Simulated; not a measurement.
## Energy of TaO$_{2}$ along a strain of the cell

System: TaO$_{2}$ (slab, 3 atoms in the cell).
Method: DFT PBE+D3(BJ), scalar-relativistic, plane waves, PAW, PAW set soft_1, no spin polarisation.

The 6 runs differ only in the geometry, by a strain of the cell at fixed fractional positions. Against run 4, the strain is εxx = η and εyy = η.

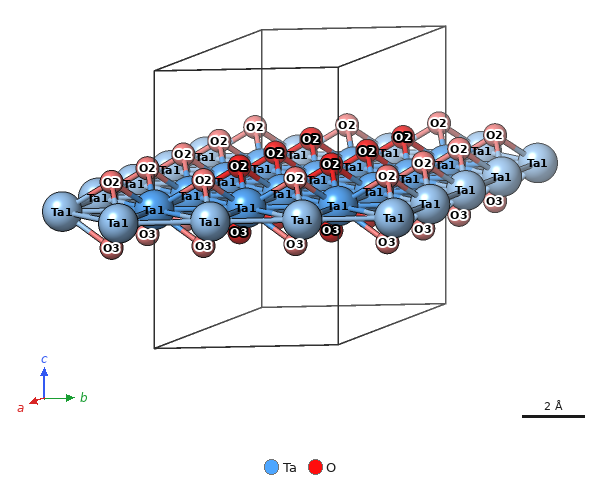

Figure 1. The structure of run 4 (ball-and-stick view of the 3 × 2 repeat of the cell, with the vacuum cut short, seen slightly off an axis; neighbours outside the cell are drawn fainter; atoms are numbered from 1 in the order of the input). An atom can appear more than once, as a periodic image.

## Input of run 4
```yaml
crystal:
  lattice:
    - [3.025, 0.0, 0.0]
    - [-1.5125, 2.6197268464, 0.0]
    - [0.0, 0.0, 32.0]
  atoms:
    - { symbol: Ta, position: [0.0, 0.0, 0.5] }
    - { symbol: O, position: [0.3333333333, 0.6666666667, 0.534078125] }
    - { symbol: O, position: [0.3333333333, 0.6666666667, 0.465921875] }
  periodic: [true, true, false]
basis:
  ecutwfc: 420
kpoints:
  mp_grid: { grid: [18, 18, 1] }
hamiltonian:
  xc: pbe
  pseudopotentials: { kind: paw, paw: { folder: soft_1 } }
  dispersion: d3bj
scf:
  occupations: { method: gaussian, width: 0.1 }
output:
  forces: true
  stress: true
  eigenvalues: true
```

Command:
```bash
dft run input.yaml --threads 1 --pin off --max-ram 3072MiB --backend cpu --events-out ev --progress --plain --runs-dir out
```

Lattice vectors (Å) and fractional positions of run 4:
```
   3.025000    0.000000    0.000000
  -1.512500    2.619727    0.000000
   0.000000    0.000000   32.000000
Ta  0.000000  0.000000  0.500000
O   0.333333  0.666667  0.534078
O   0.333333  0.666667  0.465922
```

Run 3 differs from it as follows:
```diff
-    - [3.025, 0.0, 0.0]
-    - [-1.5125, 2.6197268464, 0.0]
+    - [2.966, 0.0, 0.0]
+    - [-1.483, 2.5686313476, 0.0]
```

## Results, with one run withheld

```tsv
run	strain parameter η (%)	free energy per atom, from the lowest run given (meV)
1	−5.8843	168.90
2	−3.9339	59.88
3	−1.9504	?
4	0.0000	0.00
5	1.9504	35.45
6	3.9339	107.30
```

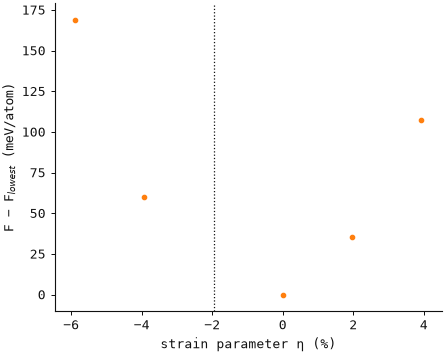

Figure 2. Free energy per atom of the runs given; the dotted line marks run 3.

Fit the runs given and predict run 3.

A cubic polynomial in the coordinate, fitted to the 5 runs given, misses them by at most 0.15 meV per atom. With x = η + 0.7868, it reads F = −3.2933 − 0.44953 x + 5.7682 x² − 0.15089 x³ (meV per atom). At run 3 it gives 5.28 meV per atom, and the run itself gives 5.49. The fit has its minimum at η = −0.7478 %.

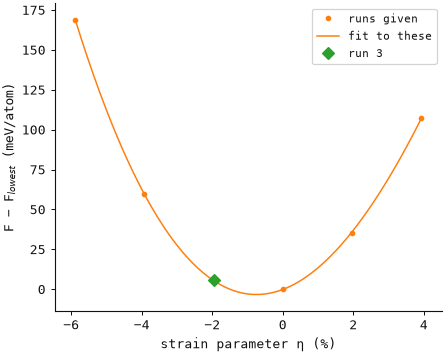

Figure 3. The fit and the withheld run.

## Output, shortened to warnings, some set-up lines, iterations and results (run 3)
```
Basis set: ecut = 420 eV, 4691 PW (Γ), exchange–correlation on 40×40×432 points (8 copies of the dense FFT grid, shifted against one another)
Symmetry: 12 space group operations
k-points: 37 of 324 (time reversal used)
Initial density: superposition of atomic densities (neutral atoms: chi_scale 0, normalization atom)
[...]
SCF iter   1: F=—  HF=-11073.502004 eV  |F-HF|=—  |Δ(HF+E_count)|=         —  Δρ=7.03e-2  dr2=1.24e1  ethr=3.10e-3  ⟨swp⟩=12.0  Hψ=5315  notcnv=0
SCF iter   2: F=—  HF=-11070.454469 eV  |F-HF|=—  |Δ(HF+E_count)|=    3.05e0  Δρ=2.61e-2  dr2=1.39e0  ethr=3.10e-3  ⟨swp⟩=4.3  Hψ=2218  notcnv=0  defer=9
SCF iter   3: F=—  HF=-11070.347383 eV  |F-HF|=—  |Δ(HF+E_count)|=   1.07e-1  Δρ=1.33e-2  dr2=5.10e-1  ethr=3.10e-3  ⟨swp⟩=4.3  Hψ=2036  notcnv=0  defer=9
SCF iter   4: F=—  HF=-11070.257899 eV  |F-HF|=—  |Δ(HF+E_count)|=   8.95e-2  Δρ=5.40e-3  dr2=8.86e-2  ethr=2.04e-3  ⟨swp⟩=2.9  Hψ=979  notcnv=0  defer=9
SCF iter   5: F=—  HF=-11070.246873 eV  |F-HF|=—  |Δ(HF+E_count)|=   1.10e-2  Δρ=1.21e-3  dr2=2.10e-3  ethr=3.54e-4  ⟨swp⟩=3.3  Hψ=1592  notcnv=0  defer=9
SCF iter   6: F=—  HF=-11070.248193 eV  |F-HF|=—  |Δ(HF+E_count)|=   1.32e-3  Δρ=4.13e-4  dr2=2.35e-4  ethr=8.39e-6  ⟨swp⟩=3.7  Hψ=1555  notcnv=0  defer=10
SCF iter   7: F=—  HF=-11070.248581 eV  |F-HF|=—  |Δ(HF+E_count)|=   3.88e-4  Δρ=1.39e-4  dr2=3.59e-5  ethr=9.40e-7  ⟨swp⟩=3.1  Hψ=1277  notcnv=0  defer=10
SCF iter   8: F=—  HF=-11070.248661 eV  |F-HF|=—  |Δ(HF+E_count)|=   8.04e-5  Δρ=3.16e-5  dr2=1.03e-6  ethr=1.43e-7  ⟨swp⟩=4.0  Hψ=1481  notcnv=0  defer=10
SCF iter   9: F=-11070.248666 eV  HF=-11070.248666 eV  |F-HF|=1.80e-7  |Δ(HF+E_count)|=   4.42e-6  Δρ=4.69e-6  dr2=4.67e-8  ethr=4.00e-10  ⟨swp⟩=13.7  Hψ=5668  notcnv=0
SCF 1 converged in 9 iterations: F = -11070.248666 eV  dr2 = 4.67e-8
SCF converged after 9 iterations
Free energy (F): -11070.248666 eV
Harris-Foulkes:  -11070.248666 eV  (|F-HF|=1.80e-7)
Internal energy: -11070.238287 eV  (E = F + TS)
E sigma→0 (E₀):  -11070.243477 eV
Entropy (-TS):   -0.010378 eV (-3.459 meV/atom)
Fermi energy:    -6.305411 eV
--- Per-component energies (eV) ---
  E_band       = -641.198090
  E_kinetic    = 733.502413
  E_local      = -53019.940034  (includes V_loc(G=0)·N_el)
  E_nonlocal   = 95.296492
  E_hartree    = 26078.639110
  E_xc         = -464.881518
  E_vxc        = -416.918992  (∫ρ·V_xc dr)
  E_paw        = -8630.835763  (= ΣΔE_a)
  E_vpaw       = -190.396917  (= ΣTr[D̂ρ^β])
  E_aug_tail   = 0.001684  (compensation charges beyond the density's cutoff)
  E_ewald      = 24138.408465
  E_disp       = -0.429137  (pairwise vdW)
  E_smearing   = -0.010378  (= −TS)
  E_closure    = 0.000000  (closes the sum)
  Σ components = -11070.248666   (vs F -11070.248666, Δ=0.00e0)
--- Forces (eV/Å), atoms counted from 1 ---
  atom   1  Ta     0.00000000     0.00000000    -0.00000000
  atom   2  O     -0.00000000     0.00000000     3.04852322
  atom   3  O     -0.00000000     0.00000000    -3.04852322
  max |Σ_I F_I| component: 4.81e-16 eV/Å
--- 2D stress c σ (N/m, compression-positive) ---
        4.454347       0.000000       0.000000
        0.000000       4.454347       0.000000
        0.000000       0.000000       0.000000
  P = ½ c Tr σ = 4.4543 N/m
```

Notes: Spin–orbit coupling is left out, which matters for Ta. The cell holds an odd number of electrons but the run has no spin polarisation, so a band is left half filled.

Cost: 6 timed runs behind this (PBE+D3(BJ) single point; inputs of 3 atoms) took 13 to 14 s of wall time each (median 13 s), on one thread of Arm Neoverse V2. The hosts were shared with other jobs. The program was a development build.
